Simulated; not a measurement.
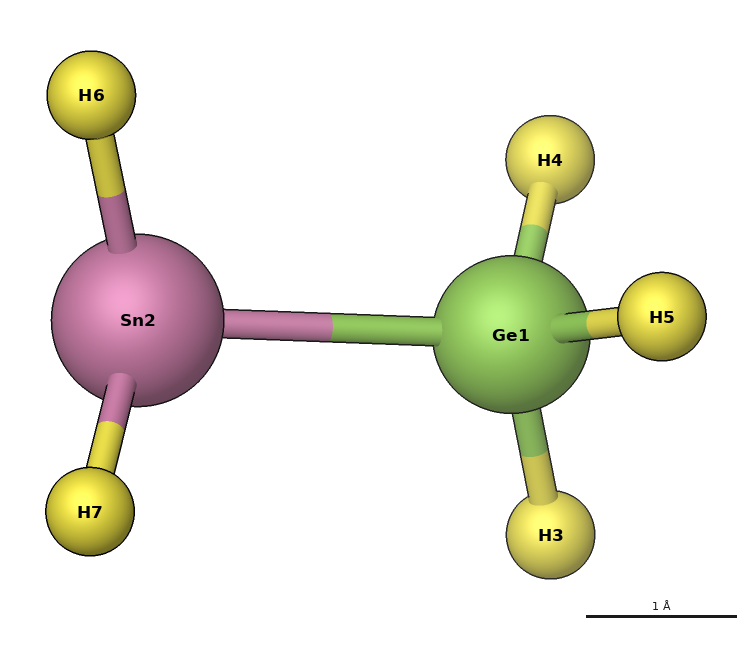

Numbered structure. State: neutral, doublet. The computed structure is the end point of a PBE-D4/def2-SVP optimisation. No frequency run is at hand to confirm it as a minimum.

Give the bond lengths.

| bond | length (Å) |
| --- | --- |
| Ge1–Sn2 | 2.642 |
| Ge1–H3 | 1.552 |
| Ge1–H4 | 1.552 |
| Ge1–H5 | 1.557 |
| Sn2–H6 | 1.748 |
| Sn2–H7 | 1.748 |

Time and hardware: the run behind this (7 atoms in its input) took 8 s of wall time on 2 threads of AMD EPYC 7R13. The host was shared, so the time is rough. The program was a development build.
